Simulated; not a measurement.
**Run report: AlSiH7O, molecular dynamics (part 1 of 4)**

- system: AlSiH7O
- method: RKS PBE-D4/def2-SVP

It belongs to a series of runs on one base structure; here: dynamics from the highest image of the converged band. Figures and captions count atoms from 1; the log counts them from 0 in places.

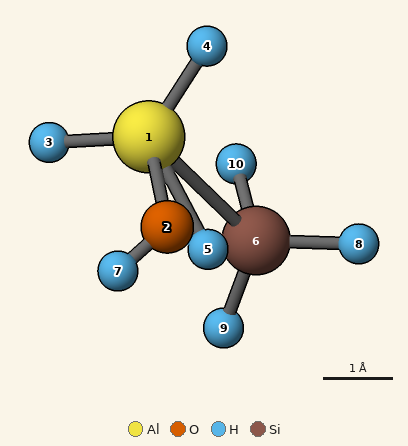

The structure as given in the input (ball-and-stick view, seen at a tilt; atoms are numbered from 1 in the order of the input). Sticks mark near contacts.

Results in brief

| quantity | value |
| --- | --- |
| outcome | finished |
| mean temperature over the second half | 1026 K |
| trajectory | 200 steps, 100 fs |
| ensemble | nve |
| temperature in the input | 300.0 K |
| time step | 0.5 fs |
| potential energy (last step) | −16619.1469 eV |
| mean-field energy (last step) | −16619.0233 eV |
| largest force (length of the vector) (last step) | 0.824 eV/Å |
| hardware | 2 threads of Intel Xeon @ 2.50GHz (Skylake/Cascade Lake), 16 GiB of memory available, shared host |
| wall time | 4.1 min (CPU time 7.9 min) |
| peak memory | 0.14 GiB |

So short a trajectory is not equilibrated.

Input file
```yaml
crystal:
  periodic: [false, false, false]
  atoms:
    - { symbol: Al, position_ang: [0.314628, -1.240252, -0.285441] }
    - { symbol: O, position_ang: [1.471303, -0.063463, -1.203378] }
    - { symbol: H, position_ang: [-0.853968, -1.816714, -1.211493] }
    - { symbol: H, position_ang: [1.054129, -2.005441, 0.898823] }
    - { symbol: H, position_ang: [0.643034, 0.587473, -0.461127] }
    - { symbol: Si, position_ang: [-0.698663, 0.939592, 0.836449] }
    - { symbol: H, position_ang: [1.270765, 0.140295, -2.13831] }
    - { symbol: H, position_ang: [0.011631, 1.688677, 1.931749] }
    - { symbol: H, position_ang: [-1.640148, 1.871336, 0.117668] }
    - { symbol: H, position_ang: [-1.572711, -0.101502, 1.515162] }
basis:
  gaussian: { orbitals: def2-SVP }
hamiltonian:
  xc: pbe
  dispersion: d4
md:
  timestep: 0.5
  n_steps: 200
  ensemble: nve
  temperature: 300.0
  initial_velocities: maxwell_boltzmann
  seed: 6608
```

Launch command:
```bash
dft run input.yaml --threads 2 --pin off --max-ram 3072MiB --backend cpu --events-out ev --progress --plain --runs-dir out
```

What the program printed
```
Engine: dft, x86_64-unknown-linux-gnu
Functional definition: PBE
  parameter kappa = 0.804
  parameter beta = 0.06672455060314922
  exchange = pbe_x(kappa = kappa, mu = beta*pi^2/3)
  correlation = pbe_c(beta = beta)
938 factors; their error is unknown
mean field evaluation 1: about -16612.9662 eV, gradient 5.2e1 eV
mean field evaluation 2: about -16585.7448 eV, gradient 1.2e2 eV
mean field evaluation 4: about -16618.0316 eV, gradient 6.0e0 eV
mean field evaluation 8: about -16618.1811 eV, gradient 8.3e-2 eV
mean field evaluation 16: about -16618.1229 eV, gradient 4.0e-5 eV
mean field -16618.12292883 eV, -610.7047534662 hartree, gradient 4.0e-5 eV, S^2 0.000000; 0 other end points of the search recorded, 0 dependent functions left out
the calculation of the forces begins
reference -16618.12297078 eV, -610.7047550079 hartree; 21, 21 occupied and 64, 64 virtual orbitals, 938 factors
md step     0: t =     0.00 fs  T =   300.0 K  F+E_penalty+E_count = -16618.29199787 eV  E_kin = 0.310224 eV  conserved = -16617.98177387 eV  (26 SCF iters)
these checks for a lower state are left out or cut short: starts, cluster_reference, orbital_swaps, neighbouring_geometries, increment
938 factors; their error is unknown
mean field -16618.12141612 eV, -610.7046978752 hartree, gradient 9.8e-6 eV, S^2 0.000000; 0 other end points of the search recorded, 0 dependent functions left out
the calculation of the forces begins
reference -16618.12145807 eV, -610.7046994169 hartree; 21, 21 occupied and 64, 64 virtual orbitals, 938 factors
md step     1: t =     0.50 fs  T =   298.6 K  F+E_penalty+E_count = -16618.29057063 eV  E_kin = 0.308799 eV  conserved = -16617.98177146 eV  (29 SCF iters)
[... from here on the SCF iterations and repeated set-up lines of each step are left out, up to the last step ...]
md step     2: t =     1.00 fs  T =   294.6 K  F+E_penalty+E_count = -16618.28640462 eV  E_kin = 0.304666 eV  conserved = -16617.98173856 eV  (29 SCF iters)
md step     3: t =     1.50 fs  T =   288.5 K  F+E_penalty+E_count = -16618.28006695 eV  E_kin = 0.298380 eV  conserved = -16617.98168740 eV  (29 SCF iters)
md step     4: t =     2.00 fs  T =   281.2 K  F+E_penalty+E_count = -16618.27240443 eV  E_kin = 0.290769 eV  conserved = -16617.98163508 eV  (29 SCF iters)
md step     5: t =     2.50 fs  T =   273.4 K  F+E_penalty+E_count = -16618.26427276 eV  E_kin = 0.282676 eV  conserved = -16617.98159695 eV  (29 SCF iters)
md step     6: t =     3.00 fs  T =   265.7 K  F+E_penalty+E_count = -16618.25629183 eV  E_kin = 0.274710 eV  conserved = -16617.98158202 eV  (29 SCF iters)
md step     7: t =     3.50 fs  T =   258.3 K  F+E_penalty+E_count = -16618.24870304 eV  E_kin = 0.267113 eV  conserved = -16617.98159054 eV  (28 SCF iters)
md step     8: t =     4.00 fs  T =   251.2 K  F+E_penalty+E_count = -16618.24136644 eV  E_kin = 0.259752 eV  conserved = -16617.98161415 eV  (29 SCF iters)
md step     9: t =     4.50 fs  T =   243.9 K  F+E_penalty+E_count = -16618.23389489 eV  E_kin = 0.252256 eV  conserved = -16617.98163888 eV  (29 SCF iters)
md step    10: t =     5.00 fs  T =   236.2 K  F+E_penalty+E_count = -16618.22588013 eV  E_kin = 0.244231 eV  conserved = -16617.98164947 eV  (29 SCF iters)
md step    11: t =     5.50 fs  T =   227.7 K  F+E_penalty+E_count = -16618.21713114 eV  E_kin = 0.235494 eV  conserved = -16617.98163680 eV  (29 SCF iters)
md step    12: t =     6.00 fs  T =   218.8 K  F+E_penalty+E_count = -16618.20781954 eV  E_kin = 0.226216 eV  conserved = -16617.98160323 eV  (29 SCF iters)
md step    13: t =     6.50 fs  T =   209.7 K  F+E_penalty+E_count = -16618.19844969 eV  E_kin = 0.216888 eV  conserved = -16617.98156159 eV  (29 SCF iters)
md step    14: t =     7.00 fs  T =   201.3 K  F+E_penalty+E_count = -16618.18965403 eV  E_kin = 0.208123 eV  conserved = -16617.98153086 eV  (29 SCF iters)
md step    15: t =     7.50 fs  T =   193.8 K  F+E_penalty+E_count = -16618.18190739 eV  E_kin = 0.200383 eV  conserved = -16617.98152423 eV  (29 SCF iters)
md step    16: t =     8.00 fs  T =   187.4 K  F+E_penalty+E_count = -16618.17532827 eV  E_kin = 0.193787 eV  conserved = -16617.98154083 eV  (29 SCF iters)
md step    17: t =     8.50 fs  T =   181.9 K  F+E_penalty+E_count = -16618.16968921 eV  E_kin = 0.188122 eV  conserved = -16617.98156710 eV  (29 SCF iters)
md step    18: t =     9.00 fs  T =   177.0 K  F+E_penalty+E_count = -16618.16462527 eV  E_kin = 0.183042 eV  conserved = -16617.98158300 eV  (27 SCF iters)
md step    19: t =     9.50 fs  T =   172.5 K  F+E_penalty+E_count = -16618.15992000 eV  E_kin = 0.178342 eV  conserved = -16617.98157757 eV  (29 SCF iters)
md step    20: t =    10.00 fs  T =   168.4 K  F+E_penalty+E_count = -16618.15569052 eV  E_kin = 0.174140 eV  conserved = -16617.98155024 eV  (29 SCF iters)
md step    21: t =    10.50 fs  T =   165.3 K  F+E_penalty+E_count = -16618.15239559 eV  E_kin = 0.170884 eV  conserved = -16617.98151199 eV  (29 SCF iters)
md step    22: t =    11.00 fs  T =   163.6 K  F+E_penalty+E_count = -16618.15066941 eV  E_kin = 0.169190 eV  conserved = -16617.98147956 eV  (28 SCF iters)
md step    23: t =    11.50 fs  T =   164.0 K  F+E_penalty+E_count = -16618.15106656 eV  E_kin = 0.169599 eV  conserved = -16617.98146790 eV  (28 SCF iters)
md step    24: t =    12.00 fs  T =   166.7 K  F+E_penalty+E_count = -16618.15382413 eV  E_kin = 0.172338 eV  conserved = -16617.98148658 eV  (28 SCF iters)
md step    25: t =    12.50 fs  T =   171.3 K  F+E_penalty+E_count = -16618.15871780 eV  E_kin = 0.177182 eV  conserved = -16617.98153597 eV  (28 SCF iters)
md step    26: t =    13.00 fs  T =   177.4 K  F+E_penalty+E_count = -16618.16506094 eV  E_kin = 0.183454 eV  conserved = -16617.98160700 eV  (28 SCF iters)
md step    27: t =    13.50 fs  T =   183.9 K  F+E_penalty+E_count = -16618.17185138 eV  E_kin = 0.190168 eV  conserved = -16617.98168353 eV  (28 SCF iters)
md step    28: t =    14.00 fs  T =   189.8 K  F+E_penalty+E_count = -16618.17802952 eV  E_kin = 0.196284 eV  conserved = -16617.98174593 eV  (28 SCF iters)
md step    29: t =    14.50 fs  T =   194.4 K  F+E_penalty+E_count = -16618.18277629 eV  E_kin = 0.200997 eV  conserved = -16617.98177924 eV  (28 SCF iters)
md step    30: t =    15.00 fs  T =   197.2 K  F+E_penalty+E_count = -16618.18574461 eV  E_kin = 0.203966 eV  conserved = -16617.98177817 eV  (28 SCF iters)
md step    31: t =    15.50 fs  T =   198.6 K  F+E_penalty+E_count = -16618.18713682 eV  E_kin = 0.205389 eV  conserved = -16617.98174819 eV  (28 SCF iters)
md step    32: t =    16.00 fs  T =   199.1 K  F+E_penalty+E_count = -16618.18760333 eV  E_kin = 0.205901 eV  conserved = -16617.98170185 eV  (28 SCF iters)
md step    33: t =    16.50 fs  T =   199.6 K  F+E_penalty+E_count = -16618.18803079 eV  E_kin = 0.206380 eV  conserved = -16617.98165123 eV  (28 SCF iters, 3 dispersion substeps)
md step    34: t =    17.00 fs  T =   200.9 K  F+E_penalty+E_count = -16618.18934797 eV  E_kin = 0.207747 eV  conserved = -16617.98160081 eV  (28 SCF iters, 3 dispersion substeps)
md step    35: t =    17.50 fs  T =   203.9 K  F+E_penalty+E_count = -16618.19244452 eV  E_kin = 0.210895 eV  conserved = -16617.98154944 eV  (28 SCF iters, 3 dispersion substeps)
md step    36: t =    18.00 fs  T =   209.5 K  F+E_penalty+E_count = -16618.19817964 eV  E_kin = 0.216681 eV  conserved = -16617.98149848 eV  (27 SCF iters, 3 dispersion substeps)
md step    37: t =    18.50 fs  T =   218.5 K  F+E_penalty+E_count = -16618.20736588 eV  E_kin = 0.225909 eV  conserved = -16617.98145723 eV  (27 SCF iters, 3 dispersion substeps)
md step    38: t =    19.00 fs  T =   231.3 K  F+E_penalty+E_count = -16618.22063662 eV  E_kin = 0.239194 eV  conserved = -16617.98144264 eV  (27 SCF iters, 3 dispersion substeps)
md step    39: t =    19.50 fs  T =   248.3 K  F+E_penalty+E_count = -16618.23820975 eV  E_kin = 0.256741 eV  conserved = -16617.98146861 eV  (28 SCF iters, 3 dispersion substeps)
md step    40: t =    20.00 fs  T =   269.0 K  F+E_penalty+E_count = -16618.25967833 eV  E_kin = 0.278139 eV  conserved = -16617.98153892 eV  (28 SCF iters, 3 dispersion substeps)
md step    41: t =    20.50 fs  T =   292.4 K  F+E_penalty+E_count = -16618.28395706 eV  E_kin = 0.302315 eV  conserved = -16617.98164215 eV  (28 SCF iters, 3 dispersion substeps)
md step    42: t =    21.00 fs  T =   316.9 K  F+E_penalty+E_count = -16618.30944995 eV  E_kin = 0.327694 eV  conserved = -16617.98175547 eV  (28 SCF iters, 3 dispersion substeps)
md step    43: t =    21.50 fs  T =   340.9 K  F+E_penalty+E_count = -16618.33439369 eV  E_kin = 0.352542 eV  conserved = -16617.98185178 eV  (28 SCF iters, 3 dispersion substeps)
md step    44: t =    22.00 fs  T =   363.0 K  F+E_penalty+E_count = -16618.35727204 eV  E_kin = 0.375365 eV  conserved = -16617.98190705 eV  (27 SCF iters, 3 dispersion substeps)
md step    45: t =    22.50 fs  T =   382.3 K  F+E_penalty+E_count = -16618.37719008 eV  E_kin = 0.395284 eV  conserved = -16617.98190628 eV  (27 SCF iters, 3 dispersion substeps)
md step    46: t =    23.00 fs  T =   398.7 K  F+E_penalty+E_count = -16618.39412082 eV  E_kin = 0.412275 eV  conserved = -16617.98184585 eV  (27 SCF iters, 3 dispersion substeps)
md step    47: t =    23.50 fs  T =   413.2 K  F+E_penalty+E_count = -16618.40896895 eV  E_kin = 0.427232 eV  conserved = -16617.98173663 eV  (27 SCF iters, 3 dispersion substeps)
md step    48: t =    24.00 fs  T =   427.2 K  F+E_penalty+E_count = -16618.42340967 eV  E_kin = 0.441806 eV  conserved = -16617.98160387 eV  (27 SCF iters, 3 dispersion substeps)
md step    49: t =    24.50 fs  T =   442.9 K  F+E_penalty+E_count = -16618.43949828 eV  E_kin = 0.458017 eV  conserved = -16617.98148144 eV  (27 SCF iters, 3 dispersion substeps)
md step    50: t =    25.00 fs  T =   462.0 K  F+E_penalty+E_count = -16618.45912681 eV  E_kin = 0.477721 eV  conserved = -16617.98140549 eV  (27 SCF iters, 3 dispersion substeps)
md step    51: t =    25.50 fs  T =   485.5 K  F+E_penalty+E_count = -16618.48347800 eV  E_kin = 0.502080 eV  conserved = -16617.98139762 eV  (27 SCF iters, 3 dispersion substeps)
md step    52: t =    26.00 fs  T =   513.7 K  F+E_penalty+E_count = -16618.51269446 eV  E_kin = 0.531238 eV  conserved = -16617.98145638 eV  (27 SCF iters, 3 dispersion substeps)
md step    53: t =    26.50 fs  T =   545.7 K  F+E_penalty+E_count = -16618.54589498 eV  E_kin = 0.564336 eV  conserved = -16617.98155945 eV  (27 SCF iters, 3 dispersion substeps)
md step    54: t =    27.00 fs  T =   580.1 K  F+E_penalty+E_count = -16618.58150908 eV  E_kin = 0.599834 eV  conserved = -16617.98167502 eV  (27 SCF iters, 3 dispersion substeps)
md step    55: t =    27.50 fs  T =   615.0 K  F+E_penalty+E_count = -16618.61775626 eV  E_kin = 0.635979 eV  conserved = -16617.98177737 eV  (27 SCF iters, 3 dispersion substeps)
md step    56: t =    28.00 fs  T =   649.1 K  F+E_penalty+E_count = -16618.65305371 eV  E_kin = 0.671202 eV  conserved = -16617.98185192 eV  (27 SCF iters, 3 dispersion substeps)
md step    57: t =    28.50 fs  T =   681.1 K  F+E_penalty+E_count = -16618.68624016 eV  E_kin = 0.704343 eV  conserved = -16617.98189695 eV  (27 SCF iters, 3 dispersion substeps)
md step    58: t =    29.00 fs  T =   710.5 K  F+E_penalty+E_count = -16618.71660867 eV  E_kin = 0.734692 eV  conserved = -16617.98191685 eV  (26 SCF iters, 3 dispersion substeps)
md step    59: t =    29.50 fs  T =   736.8 K  F+E_penalty+E_count = -16618.74383645 eV  E_kin = 0.761919 eV  conserved = -16617.98191767 eV  (26 SCF iters, 3 dispersion substeps)
md step    60: t =    30.00 fs  T =   760.1 K  F+E_penalty+E_count = -16618.76789650 eV  E_kin = 0.785995 eV  conserved = -16617.98190108 eV  (27 SCF iters, 3 dispersion substeps)
md step    61: t =    30.50 fs  T =   780.5 K  F+E_penalty+E_count = -16618.78901781 eV  E_kin = 0.807151 eV  conserved = -16617.98186701 eV  (27 SCF iters, 3 dispersion substeps)
md step    62: t =    31.00 fs  T =   798.7 K  F+E_penalty+E_count = -16618.80769266 eV  E_kin = 0.825879 eV  conserved = -16617.98181400 eV  (26 SCF iters, 3 dispersion substeps)
md step    63: t =    31.50 fs  T =   815.2 K  F+E_penalty+E_count = -16618.82470505 eV  E_kin = 0.842964 eV  conserved = -16617.98174148 eV  (27 SCF iters, 3 dispersion substeps)
md step    64: t =    32.00 fs  T =   831.1 K  F+E_penalty+E_count = -16618.84112890 eV  E_kin = 0.859472 eV  conserved = -16617.98165658 eV  (26 SCF iters, 3 dispersion substeps)
md step    65: t =    32.50 fs  T =   847.8 K  F+E_penalty+E_count = -16618.85822441 eV  E_kin = 0.876649 eV  conserved = -16617.98157517 eV  (26 SCF iters, 3 dispersion substeps)
md step    66: t =    33.00 fs  T =   866.2 K  F+E_penalty+E_count = -16618.87719659 eV  E_kin = 0.895676 eV  conserved = -16617.98152097 eV  (26 SCF iters, 3 dispersion substeps)
md step    67: t =    33.50 fs  T =   887.1 K  F+E_penalty+E_count = -16618.89883255 eV  E_kin = 0.917314 eV  conserved = -16617.98151842 eV  (26 SCF iters, 3 dispersion substeps)
md step    68: t =    34.00 fs  T =   910.5 K  F+E_penalty+E_count = -16618.92313153 eV  E_kin = 0.941551 eV  conserved = -16617.98158014 eV  (27 SCF iters, 3 dispersion substeps)
md step    69: t =    34.50 fs  T =   935.5 K  F+E_penalty+E_count = -16618.94911795 eV  E_kin = 0.967422 eV  conserved = -16617.98169582 eV  (26 SCF iters, 3 dispersion substeps)
md step    70: t =    35.00 fs  T =   960.4 K  F+E_penalty+E_count = -16618.97499854 eV  E_kin = 0.993166 eV  conserved = -16617.98183296 eV  (27 SCF iters, 3 dispersion substeps)
md step    71: t =    35.50 fs  T =   983.2 K  F+E_penalty+E_count = -16618.99866022 eV  E_kin = 1.016711 eV  conserved = -16617.98194931 eV  (27 SCF iters, 3 dispersion substeps)
md step    72: t =    36.00 fs  T =  1002.1 K  F+E_penalty+E_count = -16619.01831468 eV  E_kin = 1.036303 eV  conserved = -16617.98201179 eV  (27 SCF iters, 3 dispersion substeps)
md step    73: t =    36.50 fs  T =  1016.4 K  F+E_penalty+E_count = -16619.03300663 eV  E_kin = 1.050998 eV  conserved = -16617.98200848 eV  (26 SCF iters, 3 dispersion substeps)
md step    74: t =    37.00 fs  T =  1025.9 K  F+E_penalty+E_count = -16619.04279510 eV  E_kin = 1.060843 eV  conserved = -16617.98195230 eV  (26 SCF iters, 3 dispersion substeps)
md step    75: t =    37.50 fs  T =  1031.6 K  F+E_penalty+E_count = -16619.04857693 eV  E_kin = 1.066709 eV  conserved = -16617.98186806 eV  (26 SCF iters, 3 dispersion substeps)
md step    76: t =    38.00 fs  T =  1034.6 K  F+E_penalty+E_count = -16619.05169216 eV  E_kin = 1.069909 eV  conserved = -16617.98178363 eV  (26 SCF iters, 3 dispersion substeps)
md step    77: t =    38.50 fs  T =  1036.4 K  F+E_penalty+E_count = -16619.05347926 eV  E_kin = 1.071759 eV  conserved = -16617.98172074 eV  (26 SCF iters, 3 dispersion substeps)
md step    78: t =    39.00 fs  T =  1037.9 K  F+E_penalty+E_count = -16619.05493377 eV  E_kin = 1.073245 eV  conserved = -16617.98168912 eV  (24 SCF iters, 3 dispersion substeps)
md step    79: t =    39.50 fs  T =  1039.5 K  F+E_penalty+E_count = -16619.05655906 eV  E_kin = 1.074874 eV  conserved = -16617.98168456 eV  (26 SCF iters, 3 dispersion substeps)
md step    80: t =    40.00 fs  T =  1041.3 K  F+E_penalty+E_count = -16619.05842967 eV  E_kin = 1.076736 eV  conserved = -16617.98169358 eV  (27 SCF iters, 3 dispersion substeps)
md step    81: t =    40.50 fs  T =  1043.2 K  F+E_penalty+E_count = -16619.06040767 eV  E_kin = 1.078709 eV  conserved = -16617.98169843 eV  (26 SCF iters, 3 dispersion substeps)
md step    82: t =    41.00 fs  T =  1045.1 K  F+E_penalty+E_count = -16619.06240367 eV  E_kin = 1.080713 eV  conserved = -16617.98169032 eV  (26 SCF iters, 3 dispersion substeps)
md step    83: t =    41.50 fs  T =  1047.2 K  F+E_penalty+E_count = -16619.06451802 eV  E_kin = 1.082844 eV  conserved = -16617.98167449 eV  (26 SCF iters, 3 dispersion substeps)
md step    84: t =    42.00 fs  T =  1049.5 K  F+E_penalty+E_count = -16619.06695826 eV  E_kin = 1.085288 eV  conserved = -16617.98167027 eV  (26 SCF iters, 3 dispersion substeps)
md step    85: t =    42.50 fs  T =  1052.2 K  F+E_penalty+E_count = -16619.06974429 eV  E_kin = 1.088045 eV  conserved = -16617.98169898 eV  (26 SCF iters, 3 dispersion substeps)
md step    86: t =    43.00 fs  T =  1054.7 K  F+E_penalty+E_count = -16619.07238532 eV  E_kin = 1.090616 eV  conserved = -16617.98176919 eV  (26 SCF iters, 3 dispersion substeps)
md step    87: t =    43.50 fs  T =  1055.9 K  F+E_penalty+E_count = -16619.07377091 eV  E_kin = 1.091907 eV  conserved = -16617.98186441 eV  (26 SCF iters, 3 dispersion substeps)
md step    88: t =    44.00 fs  T =  1054.5 K  F+E_penalty+E_count = -16619.07242187 eV  E_kin = 1.090471 eV  conserved = -16617.98195059 eV  (26 SCF iters, 3 dispersion substeps)
md step    89: t =    44.50 fs  T =  1049.3 K  F+E_penalty+E_count = -16619.06700402 eV  E_kin = 1.085010 eV  conserved = -16617.98199415 eV  (26 SCF iters, 3 dispersion substeps)
md step    90: t =    45.00 fs  T =  1039.4 K  F+E_penalty+E_count = -16619.05684586 eV  E_kin = 1.074869 eV  conserved = -16617.98197644 eV  (26 SCF iters, 3 dispersion substeps)
md step    91: t =    45.50 fs  T =  1025.4 K  F+E_penalty+E_count = -16619.04222362 eV  E_kin = 1.060322 eV  conserved = -16617.98190151 eV  (26 SCF iters, 3 dispersion substeps)
md step    92: t =    46.00 fs  T =  1008.2 K  F+E_penalty+E_count = -16619.02431184 eV  E_kin = 1.042522 eV  conserved = -16617.98178966 eV  (26 SCF iters, 3 dispersion substeps)
md step    93: t =    46.50 fs  T =   989.5 K  F+E_penalty+E_count = -16619.00486576 eV  E_kin = 1.023198 eV  conserved = -16617.98166793 eV  (26 SCF iters, 3 dispersion substeps)
md step    94: t =    47.00 fs  T =   971.1 K  F+E_penalty+E_count = -16618.98577898 eV  E_kin = 1.004214 eV  conserved = -16617.98156484 eV  (26 SCF iters, 3 dispersion substeps)
md step    95: t =    47.50 fs  T =   954.6 K  F+E_penalty+E_count = -16618.96865104 eV  E_kin = 0.987152 eV  conserved = -16617.98149888 eV  (26 SCF iters, 3 dispersion substeps)
md step    96: t =    48.00 fs  T =   941.0 K  F+E_penalty+E_count = -16618.95449762 eV  E_kin = 0.973022 eV  conserved = -16617.98147574 eV  (27 SCF iters, 3 dispersion substeps)
md step    97: t =    48.50 fs  T =   930.5 K  F+E_penalty+E_count = -16618.94366726 eV  E_kin = 0.962180 eV  conserved = -16617.98148725 eV  (24 SCF iters, 3 dispersion substeps)
md step    98: t =    49.00 fs  T =   923.0 K  F+E_penalty+E_count = -16618.93597465 eV  E_kin = 0.954459 eV  conserved = -16617.98151570 eV  (26 SCF iters, 3 dispersion substeps)
md step    99: t =    49.50 fs  T =   918.1 K  F+E_penalty+E_count = -16618.93097492 eV  E_kin = 0.949431 eV  conserved = -16617.98154347 eV  (27 SCF iters, 3 dispersion substeps)
md step   100: t =    50.00 fs  T =   915.5 K  F+E_penalty+E_count = -16618.92822996 eV  E_kin = 0.946667 eV  conserved = -16617.98156328 eV  (26 SCF iters, 3 dispersion substeps)
```
